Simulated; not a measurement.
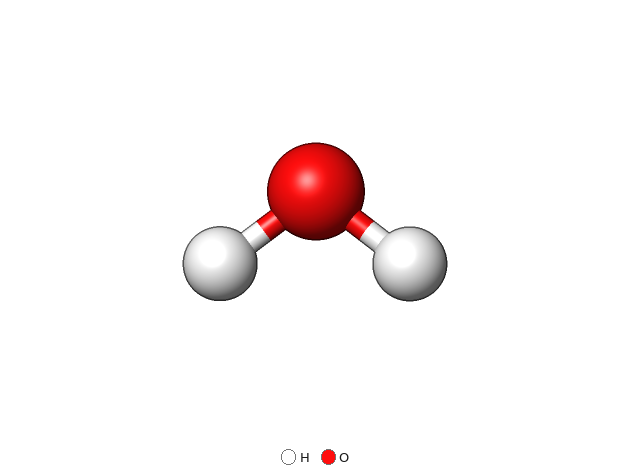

The geometry was computed by an optimisation with PBE0-D4/def2-TZVP. Method: RKS PBE0-D4/def2-TZVP.

> What is the harmonic zero-point energy?

56.4 kJ/mol.

> What is the dipole moment?

2.07 D.

Run time: the PBE0-D4/def2-TZVP vibrational analysis behind this (3 atoms in its input) took 5.5 s of wall time on 4 threads of AMD EPYC. The host was shared, so the time is rough. The program was a development build.
